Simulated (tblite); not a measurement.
**CH4NPSi (SMILES N#C[SiH2]P): GFN1-xTB**

What is the vertical singlet–triplet gap of CH4NPSi at GFN1-xTB? 

The calculation is run with tblite 0.8.0.

34 further runs of the same task are left out: 34 set aside as unsound or not needed.

## 1. Starting point

CH4NPSi: 8 atoms, total charge 0, spin state singlet. SMILES: `N#C[SiH2]P`. Geometry: relaxed at GFN2-xTB. This is one conformer, not always the lowest.

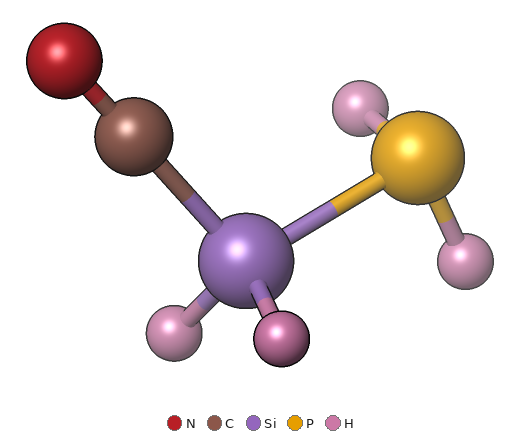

Viewed from a chosen angle; nitrogen red, carbon brown, silicon purple, phosphorus amber, hydrogen pink.

## 2. Energy and forces at GFN1-xTB

Input file molecule.xyz:

```xyz
8

N      2.006130    -0.546540     2.068230
C      1.279400    -0.088120     1.311780
Si     0.107160     0.662050     0.066090
P     -1.392610    -0.924070    -0.423960
H      0.958600     1.115910    -1.037640
H     -0.573830     1.774720     0.729860
H     -0.522120    -1.714640    -1.157110
H     -1.862730    -0.279300    -1.557250
```

Input file run.py:

```python
import json
import numpy as np
from tblite.interface import Calculator
from tblite.interface import symbols_to_numbers

symbols = list(map(str, np.loadtxt("molecule.xyz", skiprows=2, usecols=0, dtype=str, ndmin=1)))
numbers = np.array(symbols_to_numbers(symbols))
positions = np.loadtxt("molecule.xyz", skiprows=2, usecols=(1, 2, 3), ndmin=2) / 0.52917721

calc = Calculator("GFN1-xTB", numbers, positions, charge=0, uhf=0)
calc.set("accuracy", 0.1)
calc.add("spin-polarization", 1.0)
res = calc.singlepoint()

print(f"Energy: {res.get('energy') * 627.5095:.8f} kcal/mol")
eps = np.atleast_2d(res.get("orbital-energies")) * 27.211386
occ = np.atleast_2d(res.get("orbital-occupations"))
filled = occ.sum(axis=0) if eps.shape[0] == 1 else occ[0]
homo = np.nonzero(filled > 0.5)[0].max()
print(f"HOMO {eps[0, homo]:.4f} eV")
if homo + 1 < eps.shape[1]:
    print(f"LUMO {eps[0, homo + 1]:.4f} eV, gap {eps[0, homo + 1] - eps[0, homo]:.4f} eV")
mu = res.get("dipole") * 2.541746
print(f"|mu|: {np.linalg.norm(mu):.4f} D, components " + " ".join(f"{c:.4f}" for c in mu))
q = res.get("charges")
g = res.get("gradient")
print("atom     charge      dE/dx        dE/dy        dE/dz   (Eh/bohr)")
for i, s in enumerate(symbols):
    print(f"{s:<2}{i + 1:<3} {q[i]:9.4f} {g[i, 0]:12.7f} {g[i, 1]:12.7f} {g[i, 2]:12.7f}")
print(f"gradient norm {np.linalg.norm(g):.6f} Eh/bohr")
out = {k: np.asarray(res.get(k)).tolist() for k in ("energy", "gradient", "charges", "dipole", "orbital-energies", "orbital-occupations")}
out.update(symbols=symbols, positions=(positions * 0.529177210903).tolist())
json.dump(out, open("results.json", "w"))
```

Started as:

```sh
$ python run.py
```

What it wrote:

```text
------------------------------------------------------------
  cycle        total energy    energy error   density error
------------------------------------------------------------
      1     -11.80864559554  -1.1965121E+01   3.1228117E-01
      2     -11.88538359433  -7.6737999E-02   2.2524157E-01
      3     -11.91737901616  -3.1995422E-02   1.1785232E-01
      4     -11.91894307660  -1.5640604E-03   1.8278794E-02
      5     -11.92017760528  -1.2345287E-03   5.3485691E-03
      6     -11.92023094230  -5.3337019E-05   1.2811281E-03
      7     -11.92023308422  -2.1419138E-06   8.1807655E-04
      8     -11.92023545395  -2.3697307E-06   1.4939615E-04
      9     -11.92023552342  -6.9476220E-08   1.7500642E-05
     10     -11.92023552380  -3.8039261E-10   5.6277597E-06
     11     -11.92023552386  -6.0550676E-11   1.4673174E-06
------------------------------------------------------------

 total:                                   0.008 sec
Energy: -7480.06103346 kcal/mol
HOMO -11.4124 eV
LUMO -7.4127 eV, gap 3.9996 eV
|mu|: 3.8951 D, components -1.8324 1.1685 -3.2324
atom     charge      dE/dx        dE/dy        dE/dz   (Eh/bohr)
N 1     -0.2543   -0.0214869    0.0147932   -0.0227306
C 2      0.1246    0.0220345   -0.0186099    0.0238673
Si3      0.2146    0.0073080    0.0114207    0.0026697
P 4     -0.0667   -0.0043017   -0.0069292   -0.0063492
H 5     -0.0615    0.0013432   -0.0023792   -0.0046364
H 6     -0.0599   -0.0046917    0.0004858    0.0018810
H 7      0.0531   -0.0028112    0.0029602    0.0018484
H 8      0.0499    0.0026058   -0.0017415    0.0034498
gradient norm 0.054709 Eh/bohr
```

Run time: 0.16 s. Hardware: 1 thread of Intel Xeon at 2.70GHz, shared host.

## 3. The triplet at the same level

molecule.xyz is that of step 2.

Input file calc.py:

```python
import json
import numpy as np
from ase.io import read
from tblite.ase import TBLite
from ase.units import kcal, mol as mol_
from ase.units import Debye

mol = read("molecule.xyz")
start = mol.get_positions()

mol.calc = TBLite(
    method="GFN1-xTB",
    multiplicity=3,
    accuracy=0.1,
    spin_polarization=1.0,
    verbosity=0,
)
print(f"Potential energy: {mol.get_potential_energy() / (kcal / mol_):.6f} kcal/mol")
print(f"Dipole: {np.linalg.norm(mol.get_dipole_moment()) / Debye:.4f} D")
print("Charges:", np.round(mol.get_charges(), 4))
print("Forces (eV/angstrom):")
for a, F in zip(mol, mol.get_forces()):
    print(f"{a.symbol:<2} {F[0]:11.6f} {F[1]:11.6f} {F[2]:11.6f}")
json.dump(dict(energy=mol.get_potential_energy(), forces=mol.get_forces().tolist(), dipole=mol.get_dipole_moment().tolist(), charges=mol.get_charges().tolist(),
               symbols=mol.get_chemical_symbols(), start=start.tolist(), final=mol.positions.tolist()), open("results.json", "w"))
```

Started as:

```sh
$ python calc.py
```

What it wrote:

```text
Potential energy: -7379.632070 kcal/mol
Dipole: 6.5148 D
Charges: [-0.2933  0.0725  0.2259  0.0119 -0.0622 -0.0653  0.0583  0.0522]
Forces (eV/angstrom):
N     4.232037   -2.518688    4.387901
C    -5.177703    2.943381   -5.448380
Si    2.004335   -0.158637    1.673409
P    -0.469505   -0.043888    0.225816
H    -0.308907    0.065760    0.055763
H    -0.164519   -0.000254   -0.310601
H     0.143656   -0.195851   -0.213133
H    -0.259394   -0.091824   -0.370773
```

Wall time 0.84 s (1 thread of Intel Xeon at 2.70GHz, shared host).

## 4. Outcome

At GFN1-xTB:

| quantity | value |
| --- | --- |
| singlet: total energy | -11.92024 Eh |
| singlet: dipole moment | 3.90 D |
| singlet: HOMO energy | -11.41 eV |
| singlet: LUMO energy | -7.41 eV |
| singlet: HOMO–LUMO gap | 4.00 eV |
| singlet: largest force on an atom | 1.925 eV/Å |
| triplet: total energy | -11.76019 Eh |
| triplet: dipole moment | 6.51 D |
| triplet: largest force on an atom | 8.072 eV/Å |
| vertical energy of the triplet above the singlet | 4.355 eV |

In words: At this shape the triplet lies 4.36 eV (100 kcal/mol) above the singlet. The largest force (singlet) is 1.93 eV/Å: the shape isn't a stationary point for this species at this level. Mulliken charges (singlet) run from -0.25 on N1 to +0.21 on Si3. Mulliken charges (triplet) run from -0.29 on N1 to +0.23 on Si3.
